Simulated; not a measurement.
Bk⁺ (Z = 97, 96 electrons); electrons: [Rn] 5f9 7s1 (high spin). All runs are scalar-relativistic, spin-polarised and spherical, computed with the in-house radial solver. Wanted, and plotted below: the eigenvalue (eV) of the 5f up orbital by 5 methods.

The deepest is PBEsol (−11.21) and the shallowest exchange-only r2SCAN (−10.41), a spread of 0.800 eV. In order (eV): PBEsol (−11.21), Wu-Cohen GGA (−11.20), MS2 meta-GGA (−11.19), SOGGA (−11.12), exchange-only r2SCAN (−10.41).

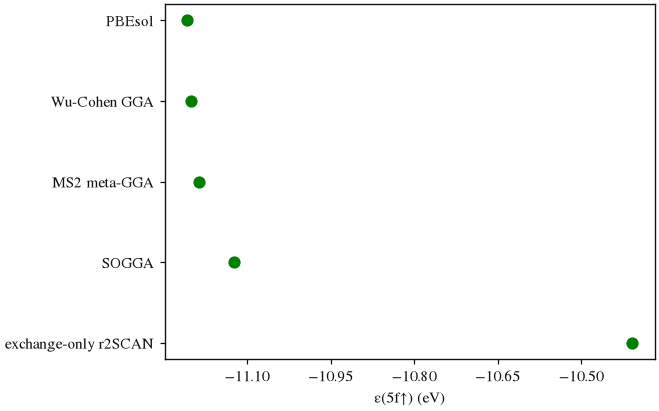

Time and hardware: 5 timed runs behind this took 0.42 to 0.5 s of wall time each (median 0.48 s), on one thread (processor not recorded).
